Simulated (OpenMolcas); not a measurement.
# C3H7F (1-fluoropropane), step by step

Aim: a single-point energy (HF/ANO-S-VDZ), then the energy (CASSCF(6,6)/ANO-S-VDZ), then the energy (CASPT2(6,6)/ANO-S-VDZ) of C3H7F (1-fluoropropane). 

The results are computed with OpenMolcas 26.06.

**1. The system as given**

C3H7F has 11 atoms, charge 0, and is taken as a singlet. As SMILES, `CCCF`. The coordinates come from a PBE0-D4/def2-TZVP relaxation. This is one conformer, not always the lowest.

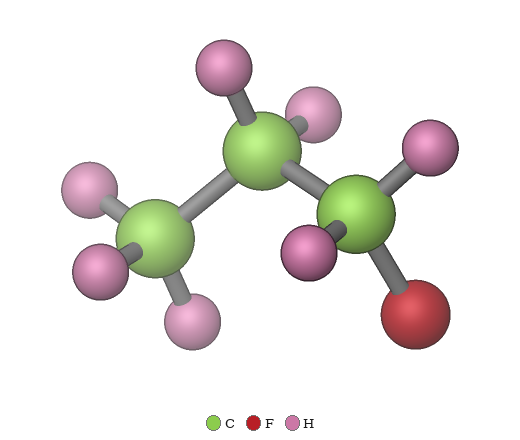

The structure, seen from a chosen angle (carbon green, fluorine red, hydrogen pink).

**2. A single-point energy at HF/ANO-S-VDZ (RICD fitting) (run 1)**

File mol.xyz:

```xyz
11

C     -0.289630     1.245420    -0.153930
C      0.471690    -0.044890    -0.403110
C      0.008430    -1.183980     0.468130
F     -1.317730    -1.489300     0.199580
H     -1.357130     1.107780    -0.334920
H      0.062640     2.044560    -0.809030
H     -0.166470     1.581680     0.879430
H      0.378320    -0.346810    -1.451230
H      1.541500     0.099250    -0.213770
H      0.073180    -0.923890     1.530510
H      0.595200    -2.089830     0.288350
```

File step1.inp:

```
&GATEWAY
COORD=mol.xyz
BASIS=ANO-S-VDZ
GROUP=NoSym
RICD
&SEWARD
&SCF
PRORBITALS=0
```

Launch:

```sh
$ export MOLCAS_MEM=1860
$ pymolcas step1.inp > step1.log
```

The program printed:

```text
--- Start Module: gateway ---
[...]
--- Stop Module: gateway /rc=_RC_ALL_IS_WELL_ ---
--- Start Module: seward ---
[...]
      Basis functions           50
--- Stop Module: seward /rc=_RC_ALL_IS_WELL_ ---
--- Start Module: scf ---
[...]
       Convergence after  11 Iterations
[...]
::    Total SCF energy                               -217.0706603258
[...]
      Total spin, S                                     0.0000000000
[...]
      Total electronic charge=   34.000000
      Total            charge=   -0.000000
[...]
      Dipole Moment (debye):
      Origin of the operator (angstrom)=   -0.3483   -0.4288    0.0421
                   X=  2.5444E+00               Y=  8.3413E-01               Z=  2.9868E-01           Total=  2.6942E+00
      Quadrupole Moment (debye*angstrom):
[...]
--- Stop Module: scf /rc=_RC_ALL_IS_WELL_ ---
[...]
```

Wall time 1.9 s (1 thread of Arm Neoverse V1, shared host); peak memory 0.083 GiB.

**3. A single-point energy at CASSCF(6,6)/ANO-S-VDZ (RICD fitting) (run 2)**

mol.xyz is that of step 2.

File step2.inp:

```
>>> EXPORT MOLCAS_PRINT=2

&gateway
  coord=mol.xyz
  basis=ANO-S-VDZ
  group=NoSym
  ricd

&seward

&rasscf
  fileorb=$CurrDir/step1.ScfOrb
  spin=1
  nactel=6 0 0
  inactive=14
  ras2=6
  orblisting=Nothing
  orbappear=Compact
```

Launch:

```sh
$ export MOLCAS_MEM=1860
$ pymolcas step2.inp > step2.log
```

The program printed:

```text
--- Start Module: gateway ---
[...]
--- Stop Module: gateway /rc=_RC_ALL_IS_WELL_ ---
--- Start Module: seward ---
[...]
      Basis functions           50
--- Stop Module: seward /rc=_RC_ALL_IS_WELL_ ---
--- Start Module: rasscf ---
[...]
      Number of active orbitals                  6
[...]
      Spin quantum number                      0.0
[...]
      Active orbitals                            6
[...]
      Number of CSFs                           175
[...]
      Number of root(s) required                 1
[...]
      Convergence after 34 iterations
[...]
      printout of CI-coefficients larger than  0.05 for root  1
      energy=    -217.126637
      conf/sym  111111     Coeff  Weight
             1  222000  -0.98475 0.96973
            13  220020   0.05313 0.00282
            19  2ud020  -0.05387 0.00290
            26  u2du0d  -0.06690 0.00448
            38  ud2u0d  -0.05128 0.00263
            46  022002   0.07210 0.00520
      Natural orbitals and occupation numbers for root  1
      sym 1:   1.976727   1.983507   1.978535   0.020226   0.019203   0.021803
      ************************************************************************************************************************
      *                                                    Final results                                                     *
[...]
::    RASSCF root number  1 Total energy:   -217.12663657
[...]
      Total electronic charge=   34.000000
      Total            charge=   -0.000000
[...]
      Dipole Moment (debye):
      Origin of the operator (angstrom)=   -0.3483   -0.4288    0.0421
                   X=  2.5499E+00               Y=  8.4937E-01               Z=  2.9007E-01           Total=  2.7032E+00
      Quadrupole Moment (debye*angstrom):
[...]
--- Stop Module: rasscf /rc=_RC_ALL_IS_WELL_ ---
[...]
```

It took 3.9 s on 1 thread of Arm Neoverse V1, shared host; peak memory 0.083 GiB.

**4. A single-point energy at CASPT2(6,6)/ANO-S-VDZ (RICD fitting, ipea shift 0.25 Eh, pt2 variant SS) (run 3)**

mol.xyz is that of step 3.

File step3.inp:

```
>>> EXPORT MOLCAS_PRINT=2

&GATEWAY
  Coord = mol.xyz
  Basis = ANO-S-VDZ
  Group = NoSym
  RICD

&SEWARD

&RASSCF
  FileOrb = $CurrDir/step2.RasOrb
  Spin = 1
  Nactel = 6 0 0
  Inactive = 14
  Ras2 = 6
  OrbListing = Nothing
  OrbAppear = Compact

&CASPT2
  Imaginary = 0.2
```

Launch:

```sh
$ export MOLCAS_MEM=1860
$ pymolcas step3.inp > step3.log
```

The program printed:

```text
--- Start Module: gateway ---
[...]
--- Stop Module: gateway /rc=_RC_ALL_IS_WELL_ ---
[...]
      Basis functions           50
[...]
      Number of active orbitals                  6
[...]
      Spin quantum number                      0.0
[...]
      Active orbitals                            6
[...]
      Number of CSFs                           175
[...]
      Number of root(s) required                 1
[...]
      Convergence after  4 iterations
[...]
      printout of CI-coefficients larger than  0.05 for root  1
      energy=    -217.126637
      conf/sym  111111     Coeff  Weight
             1  222000  -0.98475 0.96973
            13  220020   0.05313 0.00282
            19  2ud020  -0.05387 0.00290
            26  u2du0d  -0.06690 0.00448
            38  ud2u0d  -0.05128 0.00263
            46  022002   0.07210 0.00520
      Natural orbitals and occupation numbers for root  1
      sym 1:   1.976727   1.983507   1.978535   0.020226   0.019203   0.021803
      ************************************************************************************************************************
      *                                                    Final results                                                     *
[...]
::    RASSCF root number  1 Total energy:   -217.12663657
[...]
      Total electronic charge=   34.000000
      Total            charge=   -0.000000
[...]
      Dipole Moment (debye):
      Origin of the operator (angstrom)=   -0.3483   -0.4288    0.0421
                   X=  2.5499E+00               Y=  8.4938E-01               Z=  2.9007E-01           Total=  2.7032E+00
      Quadrupole Moment (debye*angstrom):
[...]
      E2 (Variational):          -0.3177048475
      Total energy:            -217.4443414196
[...]
      Reference weight:           0.89996
[...]
::    CASPT2 Root  1     Total energy:   -217.44434142
[...]
```

Run time: 2.5 s. Hardware: 1 thread of Arm Neoverse V1, shared host; peak memory 0.083 GiB.

**5. Outcome**

```
                                                    quantity          value
                           run 1, HF/ANO-S-VDZ: total energy  -217.07066 Eh
                          run 1, HF/ANO-S-VDZ: dipole moment         2.69 D
                            run 1, HF/ANO-S-VDZ: HOMO energy      -13.41 eV
                            run 1, HF/ANO-S-VDZ: LUMO energy        3.27 eV
                          run 1, HF/ANO-S-VDZ: HOMO–LUMO gap       16.67 eV
                  run 2, CASSCF(6,6)/ANO-S-VDZ: total energy  -217.12664 Eh
run 2, CASSCF(6,6)/ANO-S-VDZ: dipole moment (CASSCF density)         2.70 D
                  run 3, CASPT2(6,6)/ANO-S-VDZ: total energy  -217.44434 Eh
run 3, CASPT2(6,6)/ANO-S-VDZ: dipole moment (CASSCF density)         2.70 D
```

In words: Mulliken charges (run 2, CASSCF(6,6)/ANO-S-VDZ) run from -0.42 on C1 to +0.17 on H11; they depend strongly on the basis. Mulliken charges (run 3, CASPT2(6,6)/ANO-S-VDZ) of the CASSCF density run from -0.42 on C1 to +0.17 on H11.
